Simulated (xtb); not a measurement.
Geometry relaxation, with input and output: CH8B2Si (part 2 of 2)

Continued. System: CH8B2Si, SMILES BC(B)[SiH3]. Method: GFN0-xTB (xtb 6.7.1).  The settings are looser than a standard set-up, so the numbers are not reference values.

Geometry of the input (Å):
```
B  -1.0829  1.1829  -0.1332
C  -0.5149  -0.2092  0.1690
B  0.1253  -0.2277  1.5798
Si 0.8247  -0.6306  -1.0760
H  -2.2190  1.1831  -0.6843
H  -0.4286  2.2496  -0.2180
H  -1.2757  -1.0027  0.0554
H  -0.1182  -0.9007  2.3252
H  0.9703  0.7060  1.8332
H  1.9673  0.3709  -1.0112
H  0.2664  -0.6723  -2.3968
H  1.4264  -1.8026  -0.6269
```

The program's output, continued
```
 --------------------
H5-B1-C2=120.53                H6-B1-C2=119.78                H6-B1-H5=119.66                B3-C2-B1=107.88
Si4-C2-B1=111.62               Si4-C2-B3=111.04               H7-C2-B1=111.18                H7-C2-B3=111.09
H7-C2-Si4=104.05               H8-B3-C2=120.44                H9-B3-C2=119.60                H9-B3-H8=119.95
H10-Si4-C2=108.88              H11-Si4-C2=109.03              H11-Si4-H10=110.20             H12-Si4-C2=108.77
H12-Si4-H10=110.10             H12-Si4-H11=109.83

 selected dihedral angles (degree)
 ---------------------------------
B3-C2-B1-H5=232.09            B3-C2-B1-H6= 54.00            Si4-C2-B1-H5=109.83           Si4-C2-B1-H6=291.74
H7-C2-B1-H5=354.13            H7-C2-B1-H6=176.04            H8-B3-C2-B1=128.50            H8-B3-C2-Si4=251.11
H8-B3-C2-H7=  6.40            H9-B3-C2-B1=307.37            H9-B3-C2-Si4= 69.98           H9-B3-C2-H7=185.27
H10-Si4-C2-B1= 60.07          H10-Si4-C2-B3=299.64          H10-Si4-C2-H7=180.06          H11-Si4-C2-B1=299.80
H11-Si4-C2-B3=179.38          H11-Si4-C2-H7= 59.80          H12-Si4-C2-B1=180.05          H12-Si4-C2-B3= 59.62
H12-Si4-C2-H7=300.04
           -------------------------------------------------
          |                Final Singlepoint                |
           -------------------------------------------------

          ...................................................
          :                      SETUP                      :
          :.................................................:
          :  # basis functions                  38          :
          :  # atomic orbitals                  37          :
          :  # shells                           25          :
          :  # electrons                        22          :
          :  electronic temp.          300.0000000     K    :
          :  accuracy                    1.0000000          :
          :  -> integral cutoff          0.2500000E+02      :
          :  -> integral neglect         0.1000000E-07      :
          ...................................................
  Checking positiv definite overlap ...  done.

         #    Occupation            Energy/Eh            Energy/eV
      -------------------------------------------------------------
         1        2.0000           -0.6286853             -17.1074
       ...           ...                  ...                  ...
         5        2.0000           -0.5065639             -13.7843
         6        2.0000           -0.4829344             -13.1413
         7        2.0000           -0.4750042             -12.9255
         8        2.0000           -0.4745694             -12.9137
         9        2.0000           -0.4666837             -12.6991
        10        2.0000           -0.4467093             -12.1556
        11        2.0000           -0.4422714             -12.0348 (HOMO)
        12                         -0.2651394              -7.2148 (LUMO)
        13                         -0.2488967              -6.7728
        14                         -0.2189956              -5.9592
        15                         -0.2104614              -5.7269
        16                         -0.2031798              -5.5288
       ...                                ...                  ...
        37                          0.8696184              23.6635
      -------------------------------------------------------------
                  HL-Gap            0.1771320 Eh            4.8200 eV
             Fermi-level            0.0000000 Eh            0.0000 eV

 EHT (total)                   0 d,  0 h,  0 min,  0.009 sec
 EHT setup                      ...        0 min,  0.000 sec (  1.170%)
 Coordination number            ...        0 min,  0.000 sec (  0.502%)
 EEQ model density              ...        0 min,  0.000 sec (  0.844%)
 D4 Dispersion                  ...        0 min,  0.000 sec (  2.638%)
 Integral evaluation            ...        0 min,  0.002 sec ( 20.600%)
 Cholesky factorization         ...        0 min,  0.000 sec (  0.751%)
 Zeroth order Hamiltonian       ...        0 min,  0.003 sec ( 39.517%)
 Gradient calculation           ...        0 min,  0.003 sec ( 30.661%)

         :::::::::::::::::::::::::::::::::::::::::::::::::::::
         ::                     SUMMARY                     ::
         :::::::::::::::::::::::::::::::::::::::::::::::::::::
         :: total energy             -11.070863204668 Eh    ::
         :: gradient norm              0.002252914448 Eh/a0 ::
         :: HOMO-LUMO gap              4.820007406018 eV    ::
         ::.................................................::
         :: H0 energy                -11.150645647268 Eh    ::
         :: repulsion energy           0.149833793309 Eh    ::
         :: electrostat energy        -0.042424133768 Eh    ::
         :: -> Gsolv                   0.000000000000 Eh    ::
         ::    -> Gsasa                0.000000000000 Eh    ::
         ::    -> Gshift               0.000000000000 Eh    ::
         :: dispersion energy         -0.002832061767 Eh    ::
         :: short-range corr.         -0.024795155174 Eh    ::
         :: add. restraining           0.000000000000 Eh    ::
         :: total charge              -0.000000000000 e     ::
         :::::::::::::::::::::::::::::::::::::::::::::::::::::

           -------------------------------------------------
          |                Property Printout                |
           -------------------------------------------------

    * Orbital Energies and Occupations

         #    Occupation            Energy/Eh            Energy/eV
      -------------------------------------------------------------
         1        2.0000           -0.6286853             -17.1074
         2        2.0000           -0.5782603             -15.7353
         3        2.0000           -0.5380598             -14.6414
         4        2.0000           -0.5355811             -14.5739
         5        2.0000           -0.5065639             -13.7843
         6        2.0000           -0.4829344             -13.1413
         7        2.0000           -0.4750042             -12.9255
         8        2.0000           -0.4745694             -12.9137
         9        2.0000           -0.4666837             -12.6991
        10        2.0000           -0.4467093             -12.1556
        11        2.0000           -0.4422714             -12.0348 (HOMO)
        12                         -0.2651394              -7.2148 (LUMO)
        13                         -0.2488967              -6.7728
        14                         -0.2189956              -5.9592
        15                         -0.2104614              -5.7269
        16                         -0.2031798              -5.5288
        17                         -0.1322405              -3.5984
        18                         -0.1121179              -3.0509
        19                         -0.1030749              -2.8048
        20                         -0.1009117              -2.7459
        21                         -0.1004627              -2.7337
        22                         -0.0909713              -2.4755
       ...                                ...                  ...
        37                          0.8696184              23.6635
      -------------------------------------------------------------
                  HL-Gap            0.1771320 Eh            4.8200 eV
             Fermi-level            0.0000000 Eh            0.0000 eV

     #   Z          covCN         q      C6AA      α(0)
     1   5 B        2.802    -0.128    40.561    10.380
     2   6 C        3.600    -0.236    28.848     7.847
     3   5 B        2.803    -0.128    40.576    10.382
     4  14 Si       3.677     0.488   137.875    21.714
     5   1 H        0.936     0.062     2.170     2.303
     6   1 H        0.936     0.063     2.157     2.296
     7   1 H        0.924     0.087     1.907     2.159
     8   1 H        0.937     0.062     2.169     2.303
     9   1 H        0.935     0.064     2.154     2.295
    10   1 H        0.920    -0.109     5.895     3.797
    11   1 H        0.920    -0.113     6.056     3.849
    12   1 H        0.920    -0.113     6.044     3.845

 Mol. C6AA /au·bohr⁶  :       1964.527623
 Mol. C8AA /au·bohr⁸  :      66811.776389
 Mol. α(0) /au        :         73.169651

Wiberg/Mayer (AO) data.
largest (>0.10) Wiberg bond orders for each atom

 ---------------------------------------------------------------------------
     #   Z sym  total        # sym  WBO       # sym  WBO       # sym  WBO
 ---------------------------------------------------------------------------
     1   5 B    2.871 --     2 C    0.973     5 H    0.885     6 H    0.879
     2   6 C    3.783 --     1 B    0.973     3 B    0.970     7 H    0.952
                             4 Si   0.878
     3   5 B    2.869 --     2 C    0.970     8 H    0.885     9 H    0.879
     4  14 Si   3.755 --    11 H    0.894    12 H    0.893    10 H    0.893
                             2 C    0.878
     5   1 H    0.885 --     1 B    0.885
     6   1 H    0.882 --     1 B    0.879
     7   1 H    0.995 --     2 C    0.952
     8   1 H    0.885 --     3 B    0.885
     9   1 H    0.881 --     3 B    0.879
    10   1 H    0.908 --     4 Si   0.893
    11   1 H    0.909 --     4 Si   0.894
    12   1 H    0.909 --     4 Si   0.893
 ---------------------------------------------------------------------------

Topologies differ in total number of bonds
Writing topology from bond orders to xtbtopo.mol

 dipole moment from electron density (au)
     X       Y       Z
  -0.0970  -0.1751  -0.0477  total (Debye):    0.523

           -------------------------------------------------
          |                Geometry Summary                 |
           -------------------------------------------------

      molecular mass/u    :       69.7818167
   center of mass at/Å    :        0.1336038      -0.1259375      -0.2150152
  moments of inertia/u·Å² :        0.6168944E+02   0.1176649E+03   0.1557396E+03
rotational constants/cm⁻¹ :        0.2732661E+00   0.1432681E+00   0.1082424E+00

 * 11 selected distances

     #   Z          #   Z                                           value/Å
     1   5 B        2   6 C                                       1.5561934
     2   6 C        3   5 B                                       1.5577175
     2   6 C        4  14 Si                                      1.9104459 (max)
     1   5 B        5   1 H                                       1.1778503
     1   5 B        6   1 H                                       1.1794690
     2   6 C        7   1 H                                       1.0917131 (min)
     3   5 B        8   1 H                                       1.1770114
     3   5 B        9   1 H                                       1.1811764
     4  14 Si      10   1 H                                       1.4555701
     4  14 Si      11   1 H                                       1.4549127
     4  14 Si      12   1 H                                       1.4557042

 * 5 distinct bonds (by element types)

   Z      Z             #   av. dist./Å        max./Å        min./Å
   1 H    5 B           4     1.1788768     1.1811764     1.1770114
   1 H    6 C           1     1.0917131     1.0917131     1.0917131
   5 B    6 C           2     1.5569555     1.5577175     1.5561934
   1 H   14 Si          3     1.4553957     1.4557042     1.4549127
   6 C   14 Si          1     1.9104459     1.9104459     1.9104459

optimized geometry written to: xtbopt.xyz

           -------------------------------------------------
          | TOTAL ENERGY              -11.070863204668 Eh   |
          | GRADIENT NORM               0.002252914448 Eh/α |
          | HOMO-LUMO GAP               4.820007406018 eV   |
           -------------------------------------------------

------------------------------------------------------------------------
------------------------------------------------------------------------
 total:
 *  cpu-time:     0 d,  0 h,  0 min,  0.091 sec
 * ratio c/w:     0.518 speedup
 SCF:
 *  cpu-time:     0 d,  0 h,  0 min,  0.007 sec
 * ratio c/w:     0.457 speedup
 ANC optimizer:
 *  cpu-time:     0 d,  0 h,  0 min,  0.052 sec
 * ratio c/w:     0.499 speedup
```

File xtbopt.xyz
```
12
 energy: -11.070863204668 gnorm: 0.002252914448 xtb: 6.7.1
B           -1.10340659576720        1.19580113088607       -0.19417395593312
C           -0.46484464425783       -0.18221520244872        0.14501205427968
B            0.11293081014596       -0.09914393787537        1.58922747702490
Si           0.89398168961458       -0.65673365862198       -1.11126260222138
H           -2.20966565288094        1.26062364260149       -0.59332313866349
H           -0.46443166365460        2.18092300112860       -0.08285129169199
H           -1.19686735128394       -0.98772839600468        0.06058125636172
H           -0.16395421472365       -0.91600507296867        2.39011956227329
H            0.84925892031178        0.77963932142052        1.87337234962703
H            1.93647149265047        0.35871116840524       -1.08349857079474
H            0.30541974352763       -0.73621888508311       -2.43943714951080
H            1.44615746631770       -1.95076311143935       -0.73754599075109
```

Trajectory as extended XYZ (Å, eV, eV/Å), 6 frames, from step=0 to step=5
```
12
Properties=species:S:1:pos:R:3 step=0 energy=-300.58228
B    -1.0829    1.1829   -0.1332
C    -0.5149   -0.2092    0.1690
B     0.1253   -0.2277    1.5798
Si    0.8247   -0.6306   -1.0760
H    -2.2190    1.1831   -0.6843
H    -0.4286    2.2496   -0.2180
H    -1.2757   -1.0027    0.0554
H    -0.1182   -0.9007    2.3252
H     0.9703    0.7060    1.8332
H     1.9673    0.3709   -1.0112
H     0.2664   -0.6723   -2.3968
H     1.4264   -1.8026   -0.6269
12
Properties=species:S:1:pos:R:3 step=1 energy=-301.11556
B    -1.0957    1.1812   -0.2190
C    -0.4963   -0.1925    0.1586
B     0.1075   -0.1667    1.5927
Si    0.8614   -0.6361   -1.0815
H    -2.2395    1.2288   -0.6561
H    -0.4488    2.2151   -0.1692
H    -1.2479   -0.9851    0.0597
H    -0.1274   -0.9400    2.3853
H     0.9698    0.6984    1.8204
H     1.9371    0.3895   -1.0286
H     0.2843   -0.6801   -2.4034
H     1.4364   -1.8657   -0.6428
12
Properties=species:S:1:pos:R:3 step=2 energy=-301.22020
B    -1.1315    1.2024   -0.1781
C    -0.4873   -0.1712    0.1635
B     0.1356   -0.1374    1.5882
Si    0.8796   -0.6304   -1.0861
H    -2.1919    1.2444   -0.6682
H    -0.4662    2.1670   -0.1793
H    -1.2289   -0.9664    0.0735
H    -0.1173   -0.9582    2.3979
H     0.9058    0.7192    1.8537
H     1.9193    0.3838   -1.0479
H     0.2928   -0.6877   -2.4123
H     1.4310   -1.9185   -0.6886
12
Properties=species:S:1:pos:R:3 step=3 energy=-301.24443
B    -1.1069    1.1944   -0.2327
C    -0.4779   -0.1784    0.1515
B     0.1268   -0.1095    1.5854
Si    0.8914   -0.6461   -1.0971
H    -2.2179    1.2588   -0.6120
H    -0.4711    2.1846   -0.1073
H    -1.2152   -0.9786    0.0686
H    -0.1339   -0.9321    2.3904
H     0.8774    0.7443    1.8663
H     1.9246    0.3701   -1.0590
H     0.3054   -0.7176   -2.4257
H     1.4384   -1.9430   -0.7123
12
Properties=species:S:1:pos:R:3 step=4 energy=-301.25121
B    -1.1071    1.1958   -0.2095
C    -0.4739   -0.1796    0.1500
B     0.1161   -0.1043    1.5898
Si    0.8906   -0.6498   -1.1027
H    -2.2126    1.2577   -0.6091
H    -0.4668    2.1823   -0.1023
H    -1.2087   -0.9826    0.0660
H    -0.1462   -0.9288    2.3892
H     0.8725    0.7574    1.8671
H     1.9294    0.3675   -1.0679
H     0.3058   -0.7257   -2.4317
H     1.4421   -1.9430   -0.7225
12
Properties=species:S:1:pos:R:3 step=5 energy=-301.25353
B    -1.1034    1.1958   -0.1942
C    -0.4648   -0.1822    0.1450
B     0.1129   -0.0991    1.5892
Si    0.8940   -0.6567   -1.1113
H    -2.2097    1.2606   -0.5933
H    -0.4644    2.1809   -0.0828
H    -1.1969   -0.9877    0.0606
H    -0.1640   -0.9160    2.3901
H     0.8493    0.7796    1.8734
H     1.9365    0.3587   -1.0835
H     0.3054   -0.7362   -2.4394
H     1.4462   -1.9508   -0.7376
```

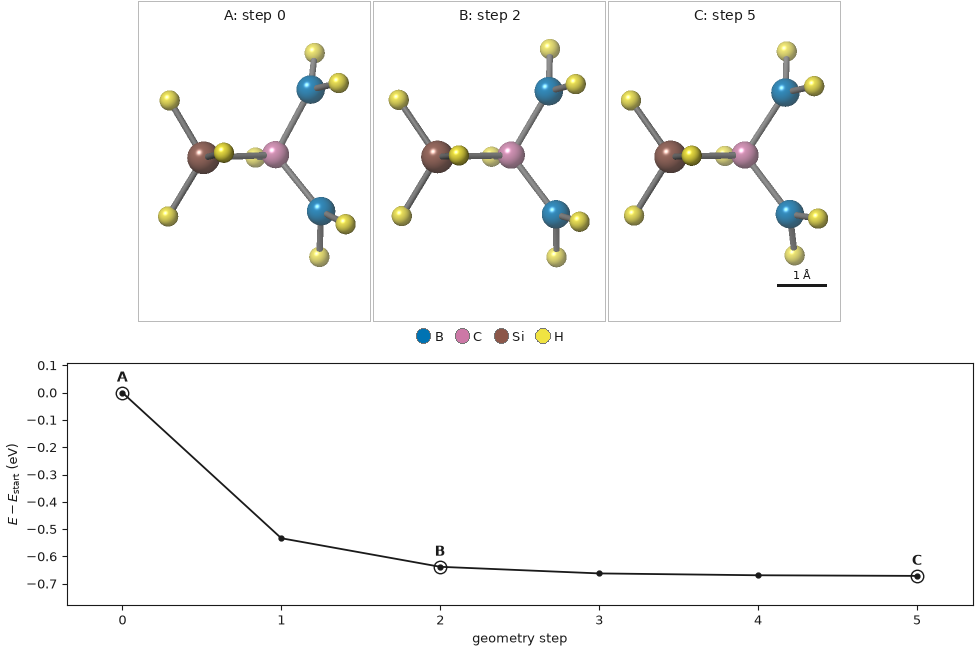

Figure 1. Frames of the relaxation (ball-and-stick view, seen at a tilt) above the curves, on which the letters mark them (steps are counted from 0).

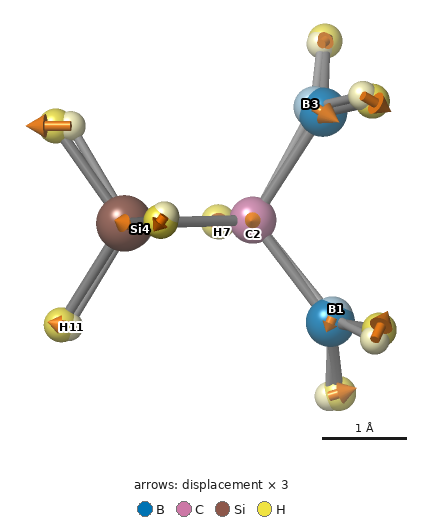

Figure 2. Start (faint) and end (solid) with the displacements as orange arrows, magnified 3 times (ball-and-stick view, seen at a tilt). The two geometries are laid on each other by the best rigid fit. After 5 geometry steps the energy has fallen by 0.671 eV. The atom that moves furthest after the best rigid fit is H12 (0.19 Å). Largest moves by element: H 0.19 Å, B 0.13 Å, Si 0.08 Å, C 0.06 Å. Among the contacts that change: B3–H8 1.033 → 1.177 Å, B3–H9 1.285 → 1.181 Å, B1–H5 1.263 → 1.178 Å, B1–H6 1.254 → 1.179 Å. Among the angles that change: H10–Si4–H12 102.5° → 110.1°, C2–B1–H6 126.3° → 119.8°, H11–Si4–H12 116.2° → 109.8°. (Atoms are counted from 1 in the order of the input.)

Key numbers

```csv
quantity,value
outcome,converged
electrons treated,22
total energy,−11.070863 hartree
dispersion energy,−0.002832 hartree
basis functions,38
HOMO,−12.03 eV
LUMO,−7.21 eV
dipole moment,0.52 D
peak memory,0.07 GiB
```

Notes

Settings noted for this run: method = gfn0-xtb; task = optimise; opt_level = sloppy; x = {}; partner = base. These settings are looser than, or depart from, a standard set-up, so the numbers are not reference values for this system.
